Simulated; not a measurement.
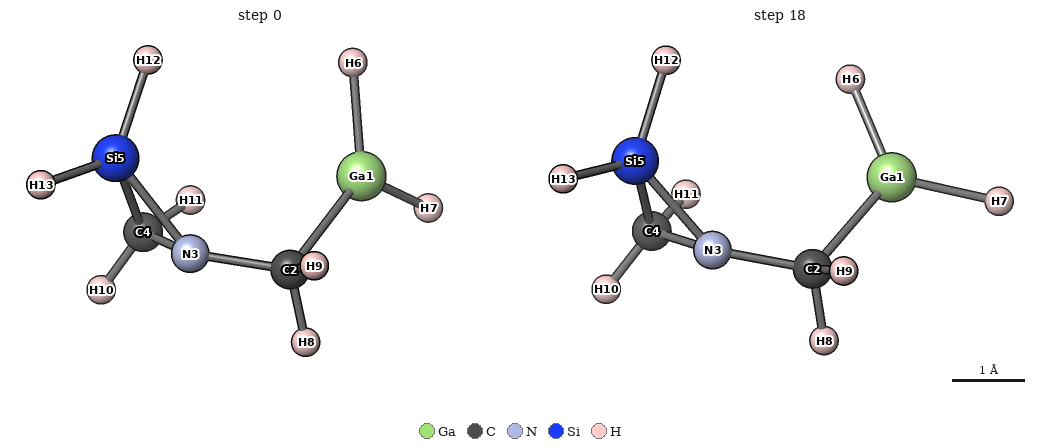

The structure of C₂H₈GaNSi before (left) and after (right) a relaxation, at one scale.

Style: ball-and-stick. Shown at a tilt.

The start comes from GFN2-xTB.

These are results of RKS PBE0-D4/def2-TZVP, not measurements.

Input file:
```yaml
crystal:
  periodic: [false, false, false]
  atoms:
    - {symbol: Ga, position_ang: [-1.916860, 0.526100, 0.352630]}
    - {symbol: C, position_ang: [-0.786930, -0.836570, -0.727720]}
    - {symbol: N, position_ang: [0.604980, -0.669020, -0.471900]}
    - {symbol: C, position_ang: [1.077080, -0.386910, 0.878220]}
    - {symbol: Si, position_ang: [1.734190, 0.629860, -0.544580]}
    - {symbol: H, position_ang: [-1.715540, 2.118490, 0.273550]}
    - {symbol: H, position_ang: [-3.052860, 0.123830, 1.407090]}
    - {symbol: H, position_ang: [-1.099550, -1.847890, -0.405390]}
    - {symbol: H, position_ang: [-0.958890, -0.774890, -1.811930]}
    - {symbol: H, position_ang: [1.563660, -1.218130, 1.374130]}
    - {symbol: H, position_ang: [0.319180, 0.096350, 1.527980]}
    - {symbol: H, position_ang: [1.331960, 2.030700, -0.556420]}
    - {symbol: H, position_ang: [2.899580, 0.208100, -1.295670]}
basis:
  gaussian: {orbitals: def2-TZVP}
hamiltonian: {xc: pbe0, dispersion: d4}
relax: {f_tol: 0.005, max_steps: 150}
```

Run as
```bash
dft run in.yaml --threads 4 --pin off --events-out ev --progress --plain --max-ram 10444MiB
```

### Describe what moved and what it gained.

H7 moves most after the best rigid fit: 1.17 Å. By element the largest moves are H 1.17 Å, C 0.22 Å, Ga 0.15 Å, N 0.09 Å, Si 0.08 Å. Some distances before and after: Ga1–C2 2.074 → 1.996 Å, C4–Si5 1.868 → 1.836 Å, Ga1–H6 1.607 → 1.575 Å, Si5–H13 1.449 → 1.480 Å. Among the angles between lasting bonds that change: N3–Si5–H13 109.2° → 117.7°, H12–Si5–H13 119.8° → 112.1°, H6–Ga1–H7 111.7° → 119.0°. Among other motions, torsion angles change about Ga1–C2 by about 45°. Over 18 geometry steps the energy falls by 0.222 eV. The largest force component goes from 1.2 to 0.0017 eV/Å.

The PBE0-D4/def2-TZVP relaxation behind this (13 atoms in its input) needed 1.7 min on 4 threads of Arm Neoverse V1. The host was shared, and the program was a development build.
